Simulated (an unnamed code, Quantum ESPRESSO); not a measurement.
# 1T-CaCl2, 1 layer in an electric field, part 3 of 5

Aim: how 1T-CaCl2, 1 layer screens a field along its normal, and what the field does to its bands.

Quantum ESPRESSO 7.5; plane-wave DFT, PBE, SG15 norm-conserving pseudopotentials; geometry and cross-check by the unnamed code with PAW datasets.

So far. Step 3 (Self-consistent run: no field): The run needed 11 iterations to bring the estimated error under 1e-09 Ry. Step 4 (Electrostatic potential): The vacuum is flat to 0.1 meV/Å, so its level is well defined. Inside the slab the curve depends on the local part of the pseudopotentials; only the vacuum level has a meaning of its own.

## (5) Band structure: no field

A bands run reads the converged density and follows the path given under K_POINTS.

Input file f0.bands.in:

```
&control
  prefix = 'f0.bands'
  outdir = './out'
  pseudo_dir = './pseudo'
  calculation = 'bands'
  tefield = .true.
  dipfield = .true.
/
&system
  ibrav = 0
  nat = 3
  ntyp = 2
  ecutwfc = 60
  ecutrho = 240
  occupations = 'smearing'
  smearing = 'fd'
  degauss = 0.004
  edir = 3
  emaxpos = 0.97
  eopreg = 0.04
  eamp = 0.0
  nbnd = 18
/
&electrons
  conv_thr = 1e-07
  mixing_beta = 0.4
  electron_maxstep = 120
  mixing_mode = 'local-TF'
/
ATOMIC_SPECIES
  Cl  35.4500  Cl_ONCV_PBE-1.2.upf
  Ca  40.0780  Ca_ONCV_PBE-1.2.upf
CELL_PARAMETERS angstrom
  4.12747139601433 0.00000000000000 -0.00000000000000
  -2.06373569800717 3.57449508234204 0.00000000000000
  -0.00000000000000 0.00000000000000 20.24731416150000
ATOMIC_POSITIONS crystal
  Cl  0.666666666667 0.333333333333 0.430760730442
  Ca  0.000000000000 0.000000000000 0.500000025663
  Cl  0.333333333333 0.666666666667 0.569239243894
K_POINTS crystal_b
4
  0.0000000000 0.0000000000 0.0000000000 14
  0.5000000000 0.0000000000 0.0000000000 14
  0.3333333333 0.3333333333 0.0000000000 14
  0.0000000000 0.0000000000 0.0000000000 1
```

Run with:

```sh
> cp -r out/f0.save out/f0.bands.save
> cp out/f0.xml out/f0.bands.xml
> OMP_NUM_THREADS=1 mpirun -n 4 pw.x -nk 4 -in f0.bands.in > f0.bands.out
```

What it wrote:

```text
[banner, memory and clock lines left out]
Program PWSCF v.7.5 starts

          URL

     Presently no symmetry can be used with electric field

     Atomic positions and unit cell read from directory:
     ./out/f0.bands.save/

     G-vector sticks info

     bravais-lattice index     =            0
     lattice parameter (alat)  =       7.7998  a.u.
     unit-cell volume          =    2015.8713 (a.u.)^3
     number of atoms/cell      =            3
     number of atomic types    =            2
     number of electrons       =        24.00
     number of Kohn-Sham states=           18
     kinetic-energy cutoff     =      60.0000  Ry
     charge density cutoff     =     240.0000  Ry
     Exchange-correlation= PBE
                           (   1   4   3   4   0   0   0)

     celldm(1)=   7.799791  celldm(2)=   0.000000  celldm(3)=   0.000000
     celldm(4)=   0.000000  celldm(5)=   0.000000  celldm(6)=   0.000000

     crystal axes: (cart. coord. in units of alat)
               a(1) = (   1.000000   0.000000  -0.000000 )
               a(2) = (  -0.500000   0.866025   0.000000 )
               a(3) = (  -0.000000   0.000000   4.905501 )

     reciprocal axes: (cart. coord. in units 2 pi/alat)
               b(1) = (  1.000000  0.577350  0.000000 )
               b(2) = ( -0.000000  1.154701 -0.000000 )
               b(3) = (  0.000000  0.000000  0.203853 )

     PseudoPot. # 1 for Cl read from file:
     ./pseudo/Cl_ONCV_PBE-1.2.upf
     Pseudo is Norm-conserving, Zval =  7.0
     Generated using ONCVPSP code by D. R. Hamann
     Using radial grid of  602 points,  4 beta functions with:
                l(1) =   0
                l(2) =   0
                l(3) =   1
                l(4) =   1

     PseudoPot. # 2 for Ca read from file:
     ./pseudo/Ca_ONCV_PBE-1.2.upf
     Pseudo is Norm-conserving, Zval = 10.0
     Generated using ONCVPSP code by D. R. Hamann
     Using radial grid of  602 points,  6 beta functions with:
                l(1) =   0
                l(2) =   0
                l(3) =   1
                l(4) =   1
                l(5) =   2
                l(6) =   2

     atomic species   valence    mass     pseudopotential
     Cl                7.00    35.45000     Cl( 1.00)
     Ca               10.00    40.07800     Ca( 1.00)

     No symmetry found

   Cartesian axes

     site n.     atom                  positions (alat units)
         1        Cl     tau(   1) = (   0.5000000   0.2886751   2.1130971  )
         2        Ca     tau(   2) = (   0.0000000   0.0000000   2.4527505  )
         3        Cl     tau(   3) = (  -0.0000000   0.5773503   2.7924036  )

     number of k points=    43  Fermi-Dirac smearing, width (Ry)=  0.0040
                       cart. coord. in units 2pi/alat
        k(    1) = (   0.0000000   0.0000000   0.0000000), wk =   0.0465116
        k(    2) = (   0.0357143   0.0206197   0.0000000), wk =   0.0465116
        k(    3) = (   0.0714286   0.0412393   0.0000000), wk =   0.0465116
        k(    4) = (   0.1071429   0.0618590   0.0000000), wk =   0.0465116
        k(    5) = (   0.1428571   0.0824786   0.0000000), wk =   0.0465116
        k(    6) = (   0.1785714   0.1030983   0.0000000), wk =   0.0465116
        k(    7) = (   0.2142857   0.1237179   0.0000000), wk =   0.0465116
        k(    8) = (   0.2500000   0.1443376   0.0000000), wk =   0.0465116
        k(    9) = (   0.2857143   0.1649572   0.0000000), wk =   0.0465116
        k(   10) = (   0.3214286   0.1855769   0.0000000), wk =   0.0465116
        k(   11) = (   0.3571429   0.2061965   0.0000000), wk =   0.0465116
        k(   12) = (   0.3928571   0.2268162   0.0000000), wk =   0.0465116
        k(   13) = (   0.4285714   0.2474358   0.0000000), wk =   0.0465116
        k(   14) = (   0.4642857   0.2680555   0.0000000), wk =   0.0465116
        k(   15) = (   0.5000000   0.2886751   0.0000000), wk =   0.0465116
        k(   16) = (   0.4880952   0.3092948   0.0000000), wk =   0.0465116
        k(   17) = (   0.4761905   0.3299144   0.0000000), wk =   0.0465116
        k(   18) = (   0.4642857   0.3505341   0.0000000), wk =   0.0465116
        k(   19) = (   0.4523810   0.3711537   0.0000000), wk =   0.0465116
        k(   20) = (   0.4404762   0.3917734   0.0000000), wk =   0.0465116
        k(   21) = (   0.4285714   0.4123930   0.0000000), wk =   0.0465116
        k(   22) = (   0.4166667   0.4330127   0.0000000), wk =   0.0465116
        k(   23) = (   0.4047619   0.4536324   0.0000000), wk =   0.0465116
        k(   24) = (   0.3928571   0.4742520   0.0000000), wk =   0.0465116
        k(   25) = (   0.3809524   0.4948717   0.0000000), wk =   0.0465116
        k(   26) = (   0.3690476   0.5154913   0.0000000), wk =   0.0465116
        k(   27) = (   0.3571429   0.5361110   0.0000000), wk =   0.0465116
        k(   28) = (   0.3452381   0.5567306   0.0000000), wk =   0.0465116
        k(   29) = (   0.3333333   0.5773503   0.0000000), wk =   0.0465116
        k(   30) = (   0.3095238   0.5361110   0.0000000), wk =   0.0465116
        k(   31) = (   0.2857143   0.4948717   0.0000000), wk =   0.0465116
        k(   32) = (   0.2619048   0.4536324   0.0000000), wk =   0.0465116
        k(   33) = (   0.2380952   0.4123930   0.0000000), wk =   0.0465116
        k(   34) = (   0.2142857   0.3711537   0.0000000), wk =   0.0465116
        k(   35) = (   0.1904762   0.3299144   0.0000000), wk =   0.0465116
        k(   36) = (   0.1666667   0.2886751   0.0000000), wk =   0.0465116
        k(   37) = (   0.1428571   0.2474358   0.0000000), wk =   0.0465116
        k(   38) = (   0.1190476   0.2061965   0.0000000), wk =   0.0465116
        k(   39) = (   0.0952381   0.1649572   0.0000000), wk =   0.0465116
        k(   40) = (   0.0714286   0.1237179   0.0000000), wk =   0.0465116
        k(   41) = (   0.0476190   0.0824786   0.0000000), wk =   0.0465116
        k(   42) = (   0.0238095   0.0412393   0.0000000), wk =   0.0465116
        k(   43) = (   0.0000000   0.0000000   0.0000000), wk =   0.0465116

     Dense  grid:   126663 G-vectors     FFT dimensions: (  40,  40, 192)

     The potential is recalculated from file :
     ./out/f0.bands.save/charge-density

     Adding external electric field

     Computed dipole along edir(3) :
        Dipole                0.0000 Ry au,          0.0000 Debye
        Dipole field          0.0000 Ry au,

        Potential amp.       -0.0000 Ry
        Total length         36.7314 bohr

     Starting wfcs are random

     Band Structure Calculation
     Davidson diagonalization with overlap

     ethr =  4.17E-10,  avg # of iterations = 67.1

     End of band structure calculation

[...]
2.3594   2.5039

          k = 0.3214 0.1856 0.0000 ( 15835 PWs)   bands (ev):

   -43.5988 -24.6666 -24.6376 -24.5879 -17.8747 -17.7342  -7.0275  -6.7579
    -6.2785  -6.1557  -5.9290  -5.5577   0.4968   1.6278   1.7402   2.0088
     2.5404   2.5734

          k = 0.3571 0.2062 0.0000 ( 15784 PWs)   bands (ev):

   -43.5983 -24.6776 -24.6345 -24.5898 -17.8489 -17.7354  -7.1107  -6.7673
    -6.2567  -6.1207  -5.9779  -5.6117   0.4486   1.6621   1.8405   2.1676
     2.5795   2.7496

          k = 0.3929 0.2268 0.0000 ( 15778 PWs)   bands (ev):

   -43.5978 -24.6871 -24.6317 -24.5915 -17.8316 -17.7320  -7.1857  -6.7719
    -6.2327  -6.0703  -6.0239  -5.6735   0.4086   1.6910   1.9240   2.3310
     2.6173   2.8743

          k = 0.4286 0.2474 0.0000 ( 15774 PWs)   bands (ev):

   -43.5974 -24.6943 -24.6295 -24.5927 -17.8225 -17.7255  -7.2442  -6.7734
    -6.2066  -6.0665  -6.0114  -5.7397   0.3786   1.7130   1.9868   2.4797
     2.6492   2.9508

          k = 0.4643 0.2681 0.0000 ( 15774 PWs)   bands (ev):

   -43.5972 -24.6987 -24.6281 -24.5935 -17.8186 -17.7197  -7.2812  -6.7734
    -6.1786  -6.1047  -5.9486  -5.8068   0.3601   1.7265   2.0256   2.5878
     2.6706   2.9897

          k = 0.5000 0.2887 0.0000 ( 15806 PWs)   bands (ev):

   -43.5972 -24.7002 -24.6276 -24.5937 -17.8176 -17.7174  -7.2937  -6.7732
    -6.1572  -6.1294  -5.8992  -5.8576   0.3538   1.7311   2.0387   2.6283
     2.6782   3.0010

          k = 0.4881 0.3093 0.0000 ( 15772 PWs)   bands (ev):

   -43.5972 -24.6999 -24.6276 -24.5942 -17.8170 -17.7176  -7.2910  -6.7733
    -6.1573  -6.1371  -5.8972  -5.8581   0.3614   1.7281   2.0289   2.6297
     2.6660   3.0310

          k = 0.4762 0.3299 0.0000 ( 15814 PWs)   bands (ev):

   -43.5971 -24.6991 -24.6275 -24.5956 -17.8151 -17.7184  -7.2828  -6.7738
    -6.1591  -6.1574  -5.8919  -5.8593   0.3840   1.7189   2.0014   2.6336
     2.6390   3.1093

          k = 0.4643 0.3505 0.0000 ( 15804 PWs)   bands (ev):

   -43.5971 -24.6977 -24.6274 -24.5979 -17.8120 -17.7197  -7.2691  -6.7746
    -6.1932  -6.1572  -5.8851  -5.8616   0.4210   1.7037   1.9609   2.6097
     2.6395   3.2184

          k = 0.4524 0.3712 0.0000 ( 15802 PWs)   bands (ev):

   -43.5970 -24.6958 -24.6272 -24.6011 -17.8079 -17.7214  -7.2503  -6.7757
    -6.2372  -6.1565  -5.8783  -5.8651   0.4711   1.6826   1.9129   2.5827
     2.6466   3.3477

          k = 0.4405 0.3918 0.0000 ( 15802 PWs)   bands (ev):

   -43.5970 -24.6933 -24.6270 -24.6050 -17.8028 -17.7236  -7.2265  -6.7771
    -6.2889  -6.1548  -5.8723  -5.8698   0.5329   1.6558   1.8618   2.5592
     2.6535   3.4910

          k = 0.4286 0.4124 0.0000 ( 15812 PWs)   bands (ev):

   -43.5969 -24.6904 -24.6267 -24.6096 -17.7969 -17.7262  -7.1981  -6.7788
    -6.3465  -6.1518  -5.8759  -5.8676   0.6047   1.6239   1.8104   2.5393
     2.6590   3.6439

          k = 0.4167 0.4330 0.0000 ( 15808 PWs)   bands (ev):

   -43.5968 -24.6871 -24.6264 -24.6147 -17.7904 -17.7290  -7.1654  -6.7807
    -6.4083  -6.1472  -5.8832  -5.8646   0.6846   1.5878   1.7603   2.5234
     2.6617   3.8030

          k = 0.4048 0.4536 0.0000 ( 15814 PWs)   bands (ev):

   -43.5967 -24.6833 -24.6262 -24.6203 -17.7837 -17.7321  -7.1289  -6.7827
    -6.4728  -6.1411  -5.8914  -5.8635   0.7706   1.5485   1.7119   2.5122
     2.6605   3.9652

          k = 0.3929 0.4743 0.0000 ( 15798 PWs)   bands (ev):

   -43.5967 -24.6792 -24.6262 -24.6259 -17.7768 -17.7353  -7.0891  -6.7848
    -6.5382  -6.1335  -5.8999  -5.8642   0.8604   1.5076   1.6648   2.5064
     2.6548   4.1274

          k = 0.3810 0.4949 0.0000 ( 15778 PWs)   bands (ev):

   -43.5966 -24.6748 -24.6322 -24.6256 -17.7702 -17.7386  -7.0468  -6.7867
    -6.6029  -6.1251  -5.9077  -5.8671   0.9515   1.4669   1.6185   2.5067
     2.6445   4.2861

          k = 0.3690 0.5155 0.0000 ( 15784 PWs)   bands (ev):

   -43.5965 -24.6702 -24.6383 -24.6254 -17.7640 -17.7419  -7.0030  -6.7883
    -6.6651  -6.1168  -5.9135  -5.8721   1.0404   1.4295   1.5722   2.5134
     2.6298   4.4370

          k = 0.3571 0.5361 0.0000 ( 15780 PWs)   bands (ev):

   -43.5965 -24.6653 -24.6443 -24.6253 -17.7585 -17.7451  -6.9593  -6.7896
    -6.7224  -6.1098  -5.9154  -5.8795   1.1205   1.4012   1.5252   2.5265
     2.6114   4.5745

          k = 0.3452 0.5567 0.0000 ( 15788 PWs)   bands (ev):

   -43.5964 -24.6603 -24.6500 -24.6252 -17.7540 -17.7481  -6.9206  -6.7904
    -6.7695  -6.1053  -5.9118  -5.8893   1.1778   1.3955   1.4771   2.5450
     2.5902   4.6874

          k = 0.3333 0.5774 0.0000 ( 15780 PWs)   bands (ev):

   -43.5964 -24.6553 -24.6553 -24.6251 -17.7508 -17.7508  -6.9019  -6.7909
    -6.7909  -6.1039  -5.9016  -5.9016   1.1964   1.4278   1.4278   2.5673
     2.5673   4.7417

          k = 0.3095 0.5361 0.0000 ( 15802 PWs)   bands (ev):

   -43.5965 -24.6642 -24.6453 -24.6252 -17.7550 -17.7490  -6.9487  -6.7906
    -6.7317  -6.1072  -5.9337  -5.8625   1.1642   1.3259   1.5551   2.5194
     2.6133   4.5441

          k = 0.2857 0.4949 0.0000 ( 15792 PWs)   bands (ev):

   -43.5967 -24.6702 -24.6366 -24.6248 -17.7572 -17.7546  -7.0005  -6.7893
    -6.6438  -6.1088  -5.9755  -5.8056   1.1211   1.2230   1.6792   2.4709
     2.6376   4.2565

          k = 0.2619 0.4536 0.0000 ( 15812 PWs)   bands (ev):

   -43.5970 -24.6726 -24.6328 -24.6206 -17.7685 -17.7570  -7.0253  -6.7872
    -6.5609  -6.0990  -6.0250  -5.7395   1.0912   1.1238   1.7719   2.4167
     2.6082   4.0089

          k = 0.2381 0.4124 0.0000 ( 15830 PWs)   bands (ev):

   -43.5974 -24.6712 -24.6339 -24.6130 -17.7910 -17.7543  -7.0209  -6.7830
    -6.4895  -6.0785  -6.0730  -5.6710   1.0333   1.0780   1.8307   2.3447
     2.5077   3.7487

          k = 0.2143 0.3712 0.0000 ( 15822 PWs)   bands (ev):

   -43.5980 -24.6660 -24.6368 -24.6051 -17.8213 -17.7491  -6.9910  -6.7743
    -6.4323  -6.1295  -6.0308  -5.6054   0.9560   1.0797   1.8590   2.2459
     2.3504   3.4089

          k = 0.1905 0.3299 0.0000 ( 15837 PWs)   bands (ev):

   -43.5986 -24.6572 -24.6406 -24.5980 -17.8583 -17.7417  -6.9453  -6.7577
    -6.3906  -6.1670  -5.9756  -5.5480   0.8956   1.0906   1.8548   2.1250
     2.1713   3.0963

          k = 0.1667 0.2887 0.0000 ( 15843 PWs)   bands (ev):

   -43.5993 -24.6456 -24.6450 -24.5918 -17.9000 -17.7326  -6.8997  -6.7303
    -6.3649  -6.1747  -5.9119  -5.5036   0.8544   1.1015   1.8059   1.9983
     2.0029   2.8243

          k = 0.1429 0.2474 0.0000 ( 15847 PWs)   bands (ev):

   -43.6001 -24.6497 -24.6321 -24.5865 -17.9439 -17.7224  -6.8723  -6.6904
    -6.3544  -6.1362  -5.8450  -5.4760   0.8336   1.0995   1.7029   1.8670
     1.8730   2.6185

          k = 0.1190 0.2062 0.0000 ( 15821 PWs)   bands (ev):

   -43.6009 -24.6544 -24.6177 -24.5822 -17.9874 -17.7120  -6.8714  -6.6381
    -6.3542  -6.0510  -5.7797  -5.4678   0.8336   1.0702   1.5449   1.7601
     1.7757   2.4968

          k = 0.0952 0.1650 0.0000 ( 15829 PWs)   bands (ev):

   -43.6016 -24.6587 -24.6037 -24.5787 -18.0277 -17.7020  -6.8903  -6.5758
    -6.3594  -5.9352  -5.7205  -5.4789   0.8533   1.0034   1.3466   1.6898
     1.7332   2.4413

          k = 0.0714 0.1237 0.0000 ( 15865 PWs)   bands (ev):

   -43.6021 -24.6625 -24.5912 -24.5762 -18.0622 -17.6934  -6.9172  -6.5088
    -6.3669  -5.8119  -5.6710  -5.5058   0.8891   0.8947   1.1701   1.6558
     1.7364   2.4212

          k = 0.0476 0.0825 0.0000 ( 15885 PWs)   bands (ev):

   -43.6026 -24.6655 -24.5814 -24.5744 -18.0886 -17.6867  -6.9423  -6.4457
    -6.3742  -5.7036  -5.6338  -5.5403   0.7606   0.9323   1.0585   1.6410
     1.7753   2.4162

          k = 0.0238 0.0412 0.0000 ( 15897 PWs)   bands (ev):

   -43.6029 -24.6673 -24.5751 -24.5733 -18.1052 -17.6825  -6.9596  -6.3990
    -6.3795  -5.6295  -5.6108  -5.5702   0.6539   0.9687   1.0010   1.6349
     1.8295   2.4161

          k = 0.0000 0.0000 0.0000 ( 15935 PWs)   bands (ev):

   -43.6030 -24.6679 -24.5729 -24.5729 -18.1109 -17.6810  -6.9656  -6.3814
    -6.3814  -5.6031  -5.6031  -5.5821   0.6144   0.9831   0.9831   1.6332
     1.8580   2.4164

     XML data file, pseudopotentials, collected wavefunctions

```

This step gave:

```
valence top, on the run's zero       : -5.468 eV
conduction bottom, on the run's zero : 0.3538 eV
gap by band count                    : 5.822 eV
```

Band numbers count within the set of bands kept for display. The electronic bands at the labelled points (eV, zero at the highest filled level of the SCF mesh; v1 is the highest filled band, c1 the lowest empty one):

```csv
point,v4,v3,v2,v1,c1,c2,c3
Γ,-0.91,-0.13,-0.13,-0.11,6.08,6.45,6.45
M,-0.69,-0.66,-0.43,-0.39,5.82,7.20,7.51
K,-1.32,-0.63,-0.43,-0.43,6.67,6.90,6.90
Γ,-0.91,-0.13,-0.13,-0.11,6.08,6.45,6.45
```

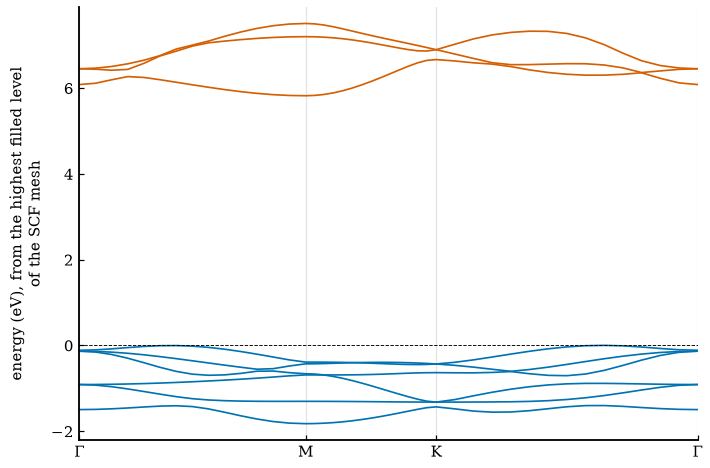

Electronic bands along the path; lines of filled and empty bands in two colours.

Along this path the valence top lies between K and Γ and the conduction bottom at M.

## (6) SCF with pw.x: field 0.1 V/Å

eamp is the field in Hartree atomic units (1 a.u. = 51.42 V/Å). With dipfield on, it is the field in the vacuum beside an isolated sheet. The run starts from the density of the one before.

Input file f1.in:

```
&control
  prefix = 'f1'
  outdir = './out'
  pseudo_dir = './pseudo'
  calculation = 'scf'
  tprnfor = .true.
  tefield = .true.
  dipfield = .true.
/
&system
  ibrav = 0
  nat = 3
  ntyp = 2
  ecutwfc = 60
  ecutrho = 240
  occupations = 'smearing'
  smearing = 'fd'
  degauss = 0.004
  edir = 3
  emaxpos = 0.97
  eopreg = 0.04
  eamp = 0.00194469
/
&electrons
  conv_thr = 1e-09
  mixing_beta = 0.4
  electron_maxstep = 120
  mixing_mode = 'plain'
  startingpot = 'file'
/
ATOMIC_SPECIES
  Cl  35.4500  Cl_ONCV_PBE-1.2.upf
  Ca  40.0780  Ca_ONCV_PBE-1.2.upf
CELL_PARAMETERS angstrom
  4.12747139601433 0.00000000000000 -0.00000000000000
  -2.06373569800717 3.57449508234204 0.00000000000000
  -0.00000000000000 0.00000000000000 20.24731416150000
ATOMIC_POSITIONS crystal
  Cl  0.666666666667 0.333333333333 0.430760730442
  Ca  0.000000000000 0.000000000000 0.500000025663
  Cl  0.333333333333 0.666666666667 0.569239243894
K_POINTS automatic
  12 12 1 0 0 0
```

Run with:

```sh
> cp -r out/f0.save out/f1.save
> OMP_NUM_THREADS=1 mpirun -n 4 pw.x -nk 4 -in f1.in > f1.out
```

What it wrote:

```text
[banner, memory and clock lines left out]
Program PWSCF v.7.5 starts
[...]
number of electrons       =        24.00
     number of Kohn-Sham states=           16
     kinetic-energy cutoff     =      60.0000  Ry
     charge density cutoff     =     240.0000  Ry
[...]
number of k points=    74  Fermi-Dirac smearing, width (Ry)=  0.0040
[...]
Dense  grid:   126663 G-vectors     FFT dimensions: (  40,  40, 192)
     The initial density is read from file :
[...]
Starting wfcs are random
[...]
estimated scf accuracy    <       0.00080612 Ry
[...]
estimated scf accuracy    <       0.00011315 Ry
[...]
estimated scf accuracy    <       0.00000314 Ry
[...]
estimated scf accuracy    <       0.00000104 Ry
[...]
estimated scf accuracy    <       0.00000007 Ry
[...]
estimated scf accuracy    <          1.0E-09 Ry
[...]
estimated scf accuracy    <          2.8E-09 Ry
[...]
Computed dipole along edir(3) :
        Dipole                0.0550 Ry au,          0.1399 Debye
        Dipole field          0.0003 Ry au,
        E field amplitude [Ha a.u.]:  1.9447E-03
        Potential amp.        0.1177 Ry
        Total length         36.7314 bohr
[...]
the Fermi energy is    -2.7233 ev
!    total energy              =    -134.65720682 Ry
     estimated scf accuracy    <          9.7E-11 Ry
     smearing contrib. (-TS)   =       0.00000000 Ry
     internal energy E=F+TS    =    -134.65720682 Ry
[...]
one-electron contribution =    -600.34548752 Ry
     hartree contribution      =     300.41450225 Ry
     xc contribution           =     -21.97952629 Ry
     ewald contribution        =     187.25349989 Ry
     electric field correction =      -0.00019515 Ry
     convergence has been achieved in   8 iterations
[...]
Total force =     0.003079     Total SCF correction =     0.000045
[...]
```

Read from the output:

* free energy: -1832.1046 eV
* Fermi energy: -2.723 eV
* dipole along the normal: 0.02913 e·Å
* valence top, on the run's zero: -5.452 eV
* conduction bottom, on the run's zero: 0.3699 eV

The dipole goes from 0.0000 to 0.0291 e Å, 0.2913 e Å per V/Å.

## (7) Electrostatic potential

Input file f1.pot.in:

```
&inputpp
  prefix = 'f1'
  outdir = './out'
  filplot = 'f1.pot.dat'
  plot_num = 11
/
```

Run with:

```sh
> OMP_NUM_THREADS=1 mpirun -n 4 pp.x -in f1.pot.in > f1.pot.out
```

Read from the output:

```
slope of the potential above                                          : 0.10000 eV/Å
upper vacuum line continued to the top atoms, over the valence top    : 8.132 eV
slope of the potential below                                          : 0.1000 eV/Å
lower vacuum line continued to the bottom atoms, over the valence top : 8.209 eV
```

The slope in the vacuum is 0.100 eV/Å for an applied 0.10 V/Å, as it should be.

[end of part 3 of 5]

[Logs are printed without paths, hosts, clocks, repeated set-up lines and the standing remarks that a program may print on its own settings, such as how far it seeks lower states.]

[Hosts, paths, dates, database ids (printed as entryN), source tags and the programs' standing remarks are cut or masked in the printed files.]

[Maps of the electrostatic potential energy from the unnamed code leave out the sawtooth potential of an applied field or a dipole correction, so their vacuum need not be flat; planar profiles and work functions include it.]
